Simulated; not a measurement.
# Scatterers in a linear Ti chain

Which defect blocks the current most, and in which spin?

Program: an electronic-structure code. Level of theory: DFT PBE, plane waves, PAW; relaxation of a chain's period, in the first sound run; inputs show where later runs differ. Results are calculated unless marked as measured.

## (1) Set-up

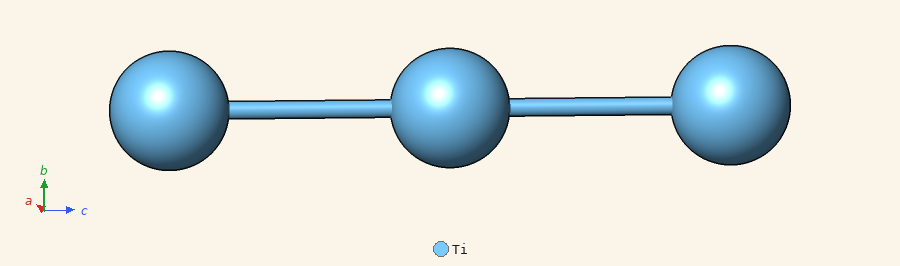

The starting structure, seen from the side, with the c axis across the page (titanium blue). 1×1×2 cells are drawn. Some periodic images of atoms are drawn too.

The cell holds 1 atom: 1 Ti. Cell: a = 7.500 Å, b = 7.500 Å, c = 2.976 Å, α = 90.0°, β = 90.0°, γ = 90.0°. Vacuum lies along a and b. The structure's axis is c.

## (2) The relaxed wire

Band widths follow the bond lengths, so the chain is relaxed first. The atoms and the third cell vector are free; the box across stays fixed as vacuum. Moments are seeded so that a magnetic state can form if it lies lower. A Fermi-Dirac smearing is set since the result may be a metal. The pressure printed is a third of the stress's trace over the whole box, vacuum included; only the stress along the axis is relaxed.

input.yaml

```yaml
crystal:
  lattice:
    - [7.5, 0.0, 0.0]
    - [0.0, 7.5, 0.0]
    - [0.0, 0.0, 2.976]
  atoms:
    - { symbol: Ti, position: [0.5, 0.5, 0.0], spin: 2.0 }
magnetization:
  spin_polarized: true
kpoints:
  mp_grid: { grid: [1, 1, 27] }
scf:
  occupations: { method: fermi_dirac, width: 0.05 }
hamiltonian:
  xc: pbe
relax:
  cell: { fix: [a, b, alpha, beta, gamma] }
  max_steps: 60
```

Started as:

```bash
> dft run input.yaml --threads 4 --pin off --max-ram 8192MiB --backend cpu --events-out ev --progress --plain --runs-dir out
```

Numbers of over 12 decimals in the logs are rounded to 6 here.

What it wrote:

```text
Engine: dft, x86_64-unknown-linux-gnu
Pseudopotentials: kind: paw
Pseudopotential: Ti, paw, valence charge 12, recommended cutoff 420 eV (normal), Ti.paw
Functional definition: PBE
  parameter kappa = 0.804
  parameter beta = 0.066725
  exchange = pbe_x(kappa = kappa, mu = beta*pi^2/3)
  correlation = pbe_c(beta = beta)
Crystal: 1 atoms, lattice volume = 167.400 Å³
Basis set: ecut = 420 eV, 3265 PW (Γ), exchange–correlation on 108×108×40 points (8 copies of the dense FFT grid, shifted against one another)
Bands: 11, of which v1, the nominal top of the filled ones, is band 6 counted from 1 (5 counted from 0)
Symmetry: 16 space group operations
Space group: P4/mmm (ITA 123), of the structure as read, at distance tolerance 5.5e-5 Å
Magnetic group: BNS 123.339 (UNI 999), of the structure as read, at distance tolerance 5.5e-5 Å
k-points: 14 of 27
Non-local potential: Ti, projectors of the file, l = 0: 3, l = 1: 2, l = 2: 3, l = 3: 1
PAW form: soft (Blöchl's): semilocal exchange-correlation on the pseudo side does not see the compensation charge
PAW one-centre angular grid: Ti, 590 points (default); XC on 64 Gauss nodes
Initial density: superposition of atomic densities (neutral atoms: chi_scale 0, normalization atom)
Starting moments: Σ|m| = 2 μB on 1 of 1 site
Initial wavefunctions: pseudopotential atomic-orbital guess
Functional: x = pbe(κ = 0.804, μ = 0.219515), c = pbe(β = 0.066725)
SCF iter   1: F=—  HF=-2495.525789 eV  |F-HF|=—  |Δ(HF+E_count)|=         —  Δρ=1.30e-2 (↑1.30e-2 ↓5.84e-3)  dr2=9.66e-1  dr2_m=5.42e-2  M=2.582 μB ∫|m|=2.582 μB  β_m=0.30  ethr=3.10e-3  ⟨swp⟩=5.2  Hψ=1763  notcnv=0
Mixer restart at iter 1: flushing history
preconditioner: auto → LDOS  [metal: Δε(μ)=0.029 eV  Ē_g=2.230 eV  σ=0.050 eV  W_gap=0.15  n_scr=12 (ndim 8)  ℏωp=5.7 eV  f_vac=0.556  D(μ)=5.02/eV (n_scr^D=30)]
spin=Collinear: LDOS preconditioning applied to the charge; magnetization (m = ρ↑ − ρ↓) channel mixes plain (no charge-response kernel on spin).
SCF iter   2: F=—  HF=-2495.616931 eV  |F-HF|=—  |Δ(HF+E_count)|=   9.11e-2  Δρ=8.38e-3 (↑8.38e-3 ↓4.00e-3)  dr2=4.26e-1  dr2_m=2.75e-2  M=2.668 μB ∫|m|=2.668 μB  β_m=0.57  ethr=3.10e-3  ⟨swp⟩=2.2  Hψ=652  notcnv=0
SCF iter   3: F=—  HF=-2495.804723 eV  |F-HF|=—  |Δ(HF+E_count)|=   1.88e-1  Δρ=2.14e-3 (↑2.14e-3 ↓1.30e-3)  dr2=9.65e-3  dr2_m=1.90e-3  M=2.823 μB ∫|m|=2.823 μB  β_m=0.76  ethr=3.10e-3  ⟨swp⟩=2.3  Hψ=580  notcnv=0
SCF iter   4: F=—  HF=-2495.961917 eV  |F-HF|=—  |Δ(HF+E_count)|=         —  Δρ=1.27e-2 (↑1.27e-2 ↓5.03e-4)  dr2=6.31e-2  dr2_m=6.22e-2  M=2.872 μB ∫|m|=2.872 μB  β_m=1.00  ethr=8.04e-5  ⟨swp⟩=2.6  Hψ=667  notcnv=0
Mixer restart at iter 4: flushing history
SCF iter   5: F=—  HF=-2495.877701 eV  |F-HF|=—  |Δ(HF+E_count)|=   8.42e-2  Δρ=1.44e-3 (↑1.44e-3 ↓4.51e-4)  dr2=3.12e-3  dr2_m=1.08e-3  M=2.883 μB ∫|m|=2.883 μB  β_m=0.76  ethr=4.17e-4  ⟨swp⟩=2.0  Hψ=601  notcnv=0
SCF iter   6: F=—  HF=-2495.880997 eV  |F-HF|=—  |Δ(HF+E_count)|=   3.30e-3  Δρ=7.09e-4 (↑7.09e-4 ↓2.15e-4)  dr2=5.15e-4  dr2_m=2.46e-4  M=2.883 μB ∫|m|=2.883 μB  β_m=0.88  ethr=2.60e-5  ⟨swp⟩=2.5  Hψ=662  notcnv=0  defer=3
SCF iter   7: F=—  HF=-2495.882278 eV  |F-HF|=—  |Δ(HF+E_count)|=   1.28e-3  Δρ=1.95e-4 (↑1.95e-4 ↓8.32e-5)  dr2=5.70e-5  dr2_m=1.79e-5  M=2.884 μB ∫|m|=2.884 μB  β_m=0.89  ethr=4.29e-6  ⟨swp⟩=2.0  Hψ=543  notcnv=0  defer=3
SCF iter   8: F=—  HF=-2495.882331 eV  |F-HF|=—  |Δ(HF+E_count)|=   5.29e-5  Δρ=4.54e-5 (↑4.54e-5 ↓2.31e-5)  dr2=2.16e-6  dr2_m=1.36e-6  M=2.884 μB ∫|m|=2.884 μB  β_m=0.92  ethr=4.75e-7  ⟨swp⟩=2.0  Hψ=480  notcnv=0  defer=3
SCF iter   9: F=—  HF=-2495.882332 eV  |F-HF|=—  |Δ(HF+E_count)|=   1.44e-6  Δρ=1.18e-5 (↑1.18e-5 ↓4.46e-6)  dr2=1.29e-7  dr2_m=7.42e-8  M=2.884 μB ∫|m|=2.884 μB  β_m=0.90  ethr=1.80e-8  ⟨swp⟩=2.0  Hψ=483  notcnv=0  defer=3
SCF iter  10: F=—  HF=-2495.882333 eV  |F-HF|=—  |Δ(HF+E_count)|=   1.72e-7  Δρ=1.96e-6 (↑1.90e-6 ↓1.96e-6)  dr2=1.18e-8  dr2_m=3.16e-9  M=2.884 μB ∫|m|=2.884 μB  β_m=0.95  ethr=1.08e-9  ⟨swp⟩=2.1  Hψ=447  notcnv=0  defer=3
SCF iter  11: F=-2495.882333 eV  HF=-2495.882333 eV  |F-HF|=1.42e-9  |Δ(HF+E_count)|=   1.65e-8  Δρ=7.72e-7 (↑7.72e-7 ↓5.84e-7)  dr2=2.34e-10  dr2_m=6.42e-10  M=2.884 μB ∫|m|=2.884 μB  ethr=9.86e-11  ⟨swp⟩=1.8  Hψ=968  notcnv=0
SCF 1 converged in 11 iterations: F = -2495.882333 eV  dr2 = 2.34e-10
  greatest PAW one-centre occupation: 0.999 electrons in one spin orbital (limit 2), on the Ti atom at site 0 (counted from 0), in its partial waves of l = 0
relax step   1: F+E_penalty+E_count = -2495.88233256 eV  Δ(F+E_penalty+E_count) = +0.000e0 eV  max|allowed force component| = 0.000e0 eV/Å  Δτ_max = 0.0000 Å  P = -0.729 GPa  Ω = 167.400 Å³  fix = [a, b, alpha, beta, gamma]  reactions: a -0.325, b -0.325 GPa  (11 SCF iters, dr2 threshold 1.00e-7 eV, accepted)
Crystal: 1 atoms, lattice volume = 163.060 Å³
Basis set: ecut = 420 eV, 3185 PW (Γ), exchange–correlation on 108×108×40 points (8 copies of the dense FFT grid, shifted against one another)
Initial density: handed on by an earlier stage of this run
Starting moments: Σ|m| = 2 μB on 1 of 1 site; this step starts from the density that it was given
Initial wavefunctions: those handed on with the density
iter 1 solved again at ethr=2.24e-5 eV; its pass at ethr=3.10e-3 eV (dr2=2.68e-3 eV) is discarded
SCF iter   1: F=—  HF=-2495.917966 eV  |F-HF|=—  |Δ(HF+E_count)|=         —  Δρ=1.15e-3 (↑1.15e-3 ↓4.03e-4)  dr2=2.84e-3  dr2_m=5.75e-4  M=2.883 μB ∫|m|=2.883 μB  β_m=0.65  ethr=2.24e-5  ⟨swp⟩=1.2  Hψ=2192  notcnv=0
preconditioner: auto → LDOS  [metal: Δε(μ)=0.030 eV  Ē_g=2.605 eV  σ=0.050 eV  W_gap=0.15  n_scr=8 (ndim 8)  ℏωp=5.8 eV  f_vac=0.583  D(μ)=2.59/eV (n_scr^D=12)]
spin=Collinear: LDOS preconditioning applied to the charge; magnetization (m = ρ↑ − ρ↓) channel mixes plain (no charge-response kernel on spin).
SCF iter   2: F=—  HF=-2495.918595 eV  |F-HF|=—  |Δ(HF+E_count)|=   6.30e-4  Δρ=4.29e-4 (↑4.29e-4 ↓1.35e-4)  dr2=3.53e-4  dr2_m=7.96e-5  M=2.888 μB ∫|m|=2.888 μB  β_m=0.61  ethr=2.24e-5  ⟨swp⟩=2.1  Hψ=383  notcnv=0
SCF iter   3: F=—  HF=-2495.918731 eV  |F-HF|=—  |Δ(HF+E_count)|=   1.36e-4  Δρ=1.08e-4 (↑1.08e-4 ↓8.33e-5)  dr2=2.06e-5  dr2_m=4.91e-6  M=2.890 μB ∫|m|=2.890 μB  β_m=0.70  ethr=2.94e-6  ⟨swp⟩=2.3  Hψ=456  notcnv=0
SCF iter   4: F=—  HF=-2495.918790 eV  |F-HF|=—  |Δ(HF+E_count)|=   5.88e-5  Δρ=4.47e-5 (↑4.47e-5 ↓2.76e-5)  dr2=3.44e-6  dr2_m=8.60e-7  M=2.890 μB ∫|m|=2.890 μB  β_m=0.85  ethr=1.72e-7  ⟨swp⟩=2.0  Hψ=394  notcnv=0
[...]
SCF iter  42: F=—  HF=-2495.967108 eV  |F-HF|=—  |Δ(HF+E_count)|=   2.74e-6  Δρ=2.74e-5 (↑2.74e-5 ↓6.03e-6)  dr2=3.13e-7  dr2_m=2.92e-7  M=2.940 μB ∫|m|=2.940 μB  β_m=0.99  ethr=1.60e-8  ⟨swp⟩=2.0  Hψ=484  notcnv=0  defer=3
SCF iter  43: F=—  HF=-2495.967110 eV  |F-HF|=—  |Δ(HF+E_count)|=   1.80e-6  Δρ=9.57e-6 (↑9.57e-6 ↓1.97e-6)  dr2=3.89e-8  dr2_m=3.60e-8  M=2.939 μB ∫|m|=2.939 μB  β_m=0.99  ethr=2.61e-9  ⟨swp⟩=2.5  Hψ=546  notcnv=0  defer=3
SCF iter  44: F=-2495.967110 eV  HF=-2495.967110 eV  |F-HF|=5.60e-10  |Δ(HF+E_count)|=   2.36e-7  Δρ=1.72e-6 (↑1.72e-6 ↓6.64e-7)  dr2=3.85e-9  dr2_m=1.57e-9  M=2.939 μB ∫|m|=2.939 μB  ethr=3.25e-10  ⟨swp⟩=2.2  Hψ=1077  notcnv=0
SCF 3 converged in 44 iterations: F = -2495.967110 eV  dr2 = 3.85e-9
relax step   3: F+E_penalty+E_count = -2495.96710985 eV  Δ(F+E_penalty+E_count) = -4.831e-2 eV  max|allowed force component| = 0.000e0 eV/Å  Δτ_max = 0.0000 Å  P = -0.539 GPa  Ω = 154.899 Å³  energy of the carried Pulay correction = +1.853e-4 eV  fix = [a, b, alpha, beta, gamma]  reactions: a -0.282, b -0.282 GPa  (44 SCF iters, dr2 threshold 1.00e-7 eV, accepted)
[...]
relax step   4: F+E_penalty+E_count = -2495.99069147 eV  Δ(F+E_penalty+E_count) = -2.358e-2 eV  max|allowed force component| = 0.000e0 eV/Å  Δτ_max = 0.0000 Å  P = -0.088 GPa  Ω = 146.738 Å³  energy of the carried Pulay correction = +3.185e-4 eV  fix = [a, b, alpha, beta, gamma]  reactions: a -0.273, b -0.273 GPa  (8 SCF iters, dr2 threshold 1.00e-7 eV, accepted)
[...]
relax step   5: F+E_penalty+E_count = -2495.99168452 eV  Δ(F+E_penalty+E_count) = -9.930e-4 eV  max|allowed force component| = 0.000e0 eV/Å  Δτ_max = 0.0000 Å  P = -0.209 GPa  Ω = 148.459 Å³  energy of the carried Pulay correction = +2.895e-4 eV  fix = [a, b, alpha, beta, gamma]  reactions: a -0.273, b -0.273 GPa  (6 SCF iters, dr2 threshold 1.00e-7 eV, accepted)
[...]
relax step   6: F+E_penalty+E_count = -2495.99179666 eV  Δ(F+E_penalty+E_count) = -1.121e-4 eV  max|allowed force component| = 0.000e0 eV/Å  Δτ_max = 0.0000 Å  P = -0.177 GPa  Ω = 147.979 Å³  energy of the carried Pulay correction = +2.976e-4 eV  fix = [a, b, alpha, beta, gamma]  reactions: a -0.273, b -0.273 GPa  (6 SCF iters, dr2 threshold 1.71e-8 eV, accepted)
Basis set: ecut = 420 eV, 2913 PW (Γ), exchange–correlation on 108×108×36 points (8 copies of the dense FFT grid, shifted against one another)
Initial wavefunctions: pseudopotential atomic-orbital guess (no wavefunctions were taken with the density)
iter 1 solved again at ethr=1.27e-7 eV; its pass at ethr=3.10e-3 eV (dr2=1.52e-5 eV) is discarded
SCF iter   1: F=—  HF=-2495.991364 eV  |F-HF|=—  |Δ(HF+E_count)|=         —  Δρ=4.00e-5 (↑3.90e-5 ↓4.00e-5)  dr2=2.02e-6  dr2_m=3.36e-7  M=3.022 μB ∫|m|=3.022 μB  β_m=0.65  ethr=1.27e-7  ⟨swp⟩=2.9  Hψ=2723  notcnv=0
preconditioner: auto → LDOS  [metal: Δε(μ)=0.060 eV  Ē_g=2.881 eV  σ=0.050 eV  W_gap=0.28  n_scr=8 (ndim 8)  ℏωp=6.1 eV  f_vac=0.590  D(μ)=2.37/eV (n_scr^D=12)]
spin=Collinear: LDOS preconditioning applied to the charge; magnetization (m = ρ↑ − ρ↓) channel mixes plain (no charge-response kernel on spin).
SCF iter   2: F=—  HF=-2495.991363 eV  |F-HF|=—  |Δ(HF+E_count)|=   8.13e-7  Δρ=1.92e-5 (↑1.92e-5 ↓1.54e-5)  dr2=1.14e-6  dr2_m=4.92e-8  M=3.023 μB ∫|m|=3.023 μB  β_m=0.54  ethr=1.69e-8  ⟨swp⟩=3.0  Hψ=501  notcnv=0
SCF iter   3: F=—  HF=-2495.991363 eV  |F-HF|=—  |Δ(HF+E_count)|=   5.53e-8  Δρ=7.41e-6 (↑3.91e-6 ↓7.41e-6)  dr2=1.26e-7  dr2_m=1.56e-8  M=3.023 μB ∫|m|=3.023 μB  β_m=0.64  ethr=9.54e-9  ⟨swp⟩=1.5  Hψ=338  notcnv=0
SCF iter   4: F=—  HF=-2495.991363 eV  |F-HF|=—  |Δ(HF+E_count)|=   6.60e-8  Δρ=2.64e-6 (↑1.53e-6 ↓2.64e-6)  dr2=1.22e-8  dr2_m=3.82e-9  M=3.023 μB ∫|m|=3.023 μB  β_m=0.80  ethr=1.05e-9  ⟨swp⟩=1.8  Hψ=366  notcnv=0
SCF iter   5: F=—  HF=-2495.991363 eV  |F-HF|=—  |Δ(HF+E_count)|=   2.27e-8  Δρ=5.04e-7 (↑5.04e-7 ↓3.51e-7)  dr2=4.38e-10  dr2_m=1.38e-10  M=3.023 μB ∫|m|=3.023 μB  β_m=0.77  ethr=1.02e-10  ⟨swp⟩=2.5  Hψ=477  notcnv=0
SCF iter   6: F=—  HF=-2495.991363 eV  |F-HF|=—  |Δ(HF+E_count)|=  1.58e-10  Δρ=1.35e-7 (↑1.26e-7 ↓1.35e-7)  dr2=1.16e-11  dr2_m=1.94e-11  M=3.023 μB ∫|m|=3.023 μB  β_m=0.87  ethr=3.65e-12  ⟨swp⟩=2.5  Hψ=444  notcnv=0
SCF iter   7: F=—  HF=-2495.991363 eV  |F-HF|=—  |Δ(HF+E_count)|=  1.10e-10  Δρ=4.45e-8 (↑4.45e-8 ↓2.88e-8)  dr2=7.74e-12  dr2_m=2.65e-13  M=3.023 μB ∫|m|=3.023 μB  β_m=0.60  ethr=1.00e-12  ⟨swp⟩=2.2  Hψ=415  notcnv=0
SCF iter   8: F=-2495.991363 eV  HF=-2495.991363 eV  |F-HF|=9.09e-13  |Δ(HF+E_count)|=    0.00e0  Δρ=1.02e-8 (↑1.02e-8 ↓4.61e-9)  dr2=1.16e-13  dr2_m=4.65e-14  M=3.023 μB ∫|m|=3.023 μB  ethr=1.00e-12  ⟨swp⟩=3.5  Hψ=1123  notcnv=0
SCF 7 converged in 8 iterations: F = -2495.991363 eV  dr2 = 1.16e-13
relax step   7: F+E_penalty+E_count = -2495.99136311 eV  Δ(F+E_penalty+E_count) = +4.336e-4 eV  max|allowed force component| = 0.000e0 eV/Å  Δτ_max = 0.0000 Å  P = -0.176 GPa  Ω = 147.979 Å³  fix = [a, b, alpha, beta, gamma]  reactions: a -0.272, b -0.272 GPa  stress off target by 1.61e-2 GPa on what of the cell is left free  SCF on the basis re-selected at this cell (its energy is not comparable with the rows above)  (8 SCF iters)
basis re-selected at this cell: Δ(F+E_penalty+E_count) = +4.336e-4 eV, ΔP = +0.001 GPa vs the last step (what re-selecting the basis moved, of the pressure what is left beyond the Pulay correction that the steps carried, after the strain that the cell walked since its last selection, with what the two solves' SCF thresholds leave and, on support functions, any second-order correction that the steps lacked; it is no measure of the basis error at this ecutwfc). The dense FFT grid was sized anew with the basis: this SCF ran on 54×54×18 points, the steps before it on 54×54×20, so part of this shift can come from that change (see relax.cell in the input reference). [rest of the remark cut]
SCF converged after 8 iterations
Magnetization: 3.0228 μB (7.5114 up, 4.4886 down)
Absolute magnetization: 3.0228 μB (∫|ρ↑−ρ↓|, with the PAW one-centre terms)
Spin contamination: 0.0015 ħ² per cell (⟨S²⟩ above its minimum at these occupations)
Per-site moments (μB) at R_I (Å): [(1.941066, 1.085181)]
Free energy (F): -2495.991363 eV
Harris-Foulkes:  -2495.991363 eV  (|F-HF|=9.09e-13)
Internal energy: -2495.971189 eV  (E = F + TS)
E sigma→0 (E₀):  -2495.981276 eV
Entropy (-TS):   -0.020174 eV (-20.174 meV/atom)
Fermi energy:    -1.249620 eV
--- Per-component energies (eV) ---
  E_band       = -331.329298
  E_kinetic    = 271.121644
  E_local      = -2352.243449  (includes V_loc(G=0)·N_el)
  E_nonlocal   = 14.179487
  E_hartree    = 1014.136924
  E_xc         = -94.013630
  E_vxc        = -117.277765  (∫ρ·V_xc dr)
  E_paw        = -1050.560963  (= ΣΔE_a)
  E_vpaw       = -175.383200  (= ΣTr[D̂ρ^β])
  E_aug_tail   = 0.000121  (compensation charges beyond the density's cutoff)
  E_ewald      = -298.591323
  E_smearing   = -0.020174  (= −TS)
  E_closure    = -0.000000  (closes the sum)
  Σ components = -2495.991363   (vs F -2495.991363, Δ=0.00e0)
--- Forces (eV/Å), atoms counted from 1 ---
  atom   1  Ti     0.00000000     0.00000000     0.00000000
  max |Σ_I F_I| component: 0.00e0 eV/Å
--- Stress (GPa, compression-positive) ---
       -0.272087       0.000000       0.000000
        0.000000      -0.272087       0.000000
        0.000000       0.000000       0.016128
  P = ⅓ Tr σ = -0.1760 GPa (-1.760 kbar)
--- Relaxed structure (6 steps of the walk, 6 accepted, 1 SCFs on fresh bases) ---
  F+E_penalty+E_count = -2495.99136311 eV   max|allowed force component| = 0.000e0 eV/Å   (the final SCF, on the basis selected at the relaxed cell)
  cell:  # Å, volume = 147.9792 Å³
    - [7.5, 0.0, 0.0]
    - [0.0, 7.5, 0.0]
    - [0.0, 0.0, 2.630741]
  atoms:
    - { symbol: Ti, position: [0.5, 0.5, 0.0] }
```

The job ended after 11 s (4 threads of Intel Xeon Platinum 8488C (Sapphire Rapids), shared host; peak memory 0.55 GiB; 38 s of CPU time).

The steps of the relaxation:

```tsv
step	energy less that of the first step (eV)	largest force component (eV/Å)	pressure (GPa)	volume (Å³)
1	0.0000	0.0000	-0.73	167.40
2	-0.0365	0.0000	-0.60	163.06
3	-0.0848	0.0000	-0.54	154.90
4	-0.1084	0.0000	-0.09	146.74
5	-0.1094	0.0000	-0.21	148.46
6	-0.1095	0.0000	-0.18	147.98
7*	-0.1090	0.0000	-0.18	147.98
```

Relaxation steps marked * repeat the geometry before them on a plane-wave basis chosen anew for their cell, so energy and pressure can jump there.

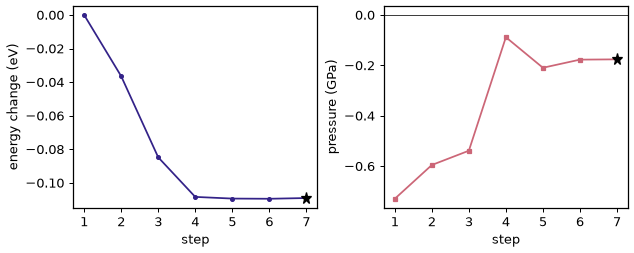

Energy and pressure along the relaxation. Stars mark steps on a basis chosen anew.

```tsv
cell as run	before	after	change
c (Å)	2.976	2.631	-11.6 %
```

The relaxed structure:

```
Ti
1.0
     7.50000    0.00000    0.00000
     0.00000    7.50000    0.00000
     0.00000    0.00000    2.63074
Ti
1
Direct
  0.50000 0.50000 0.00000
```

This step gave:

```yaml
energy_at_zero_smearing: -2495.9813 eV
total_moment: 3.023 μB
absolute_moment: 3.023 μB
cell_length_along_the_wire: 2.631 Å
```

Site moment by atom:

```tsv
atom	site moment (μB)
Ti1	1.94
```

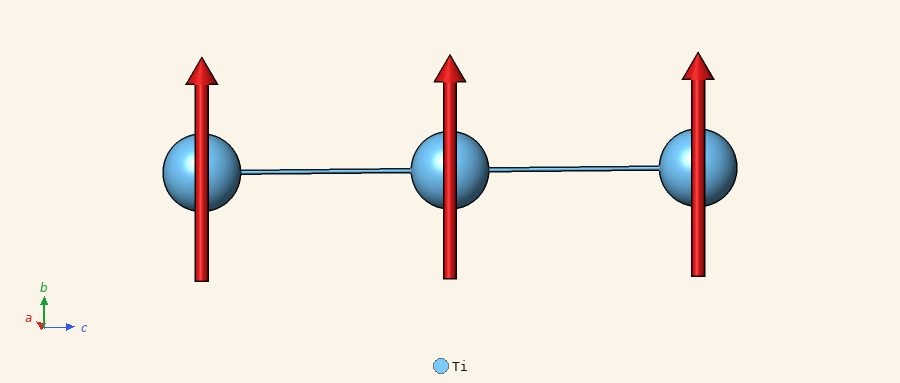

Site moment as arrows, the longest 1.94 μB. Up and down stand for the sign. Arrows give size and sign along the axis of quantisation, drawn up and down the page. 1×1×2 cells are drawn. Some periodic images of atoms are drawn too.

The cell's length comes to 2.631 Å with an absolute moment of 3.02 μB a cell.

[end of part 1 of 6]

[Logs are printed without paths, hosts, clocks, repeated set-up lines and the standing remarks that a program may print on its own settings, such as how far it seeks lower states.]

[Hosts, paths, dates, database ids (printed as entryN), source tags and the programs' standing remarks are cut or masked in the printed files.]
